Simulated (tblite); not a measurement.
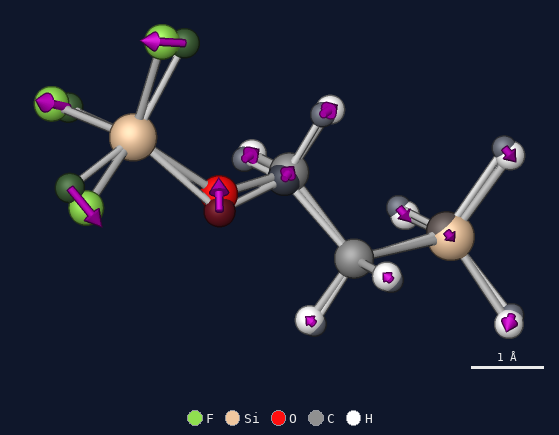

This is a relaxation of C2H7F3OSi2. The starting structure is drawn faded, the final one solid; purple arrows show the displacements, magnified 2 times. The two geometries are superimposed by the best rigid fit.

A ball-and-stick model, seen from a free direction.

All numbers below come from GFN2-xTB geometry optimisation, gas phase (tblite). 

Q: Which element moves most?

A: Fluorine: up to 0.36 Å, against 0.27 Å for oxygen.

Q: What happened in the run?

A: Over 49 geometry steps the energy falls by 0.268 eV. The largest moves after the best rigid fit, 0.36 Å, are those of F atoms. Largest moves by element: F 0.36 Å, O 0.27 Å, H 0.19 Å, C 0.15 Å, Si 0.10 Å. Near-neighbour distances that change, for instance: O–Si 1.649 → 1.577 Å, C–Si 1.858 → 1.904 Å, H–Si 1.492 → 1.464 Å, F–Si 1.601 → 1.575 Å. Among the angles between lasting bonds that change: Si–O–C 118.8° → 134.7°, F–Si–O 108.4° → 115.3°, F–Si–O 109.0° → 115.3°.

Timing: a run of the GFN2-xTB geometry optimisation behind this (15 atoms in its input) needed 0.59 s (wall time) on one thread of Arm Neoverse N1, with a peak memory of 0.18 GiB. The host was shared, so the time is rough.
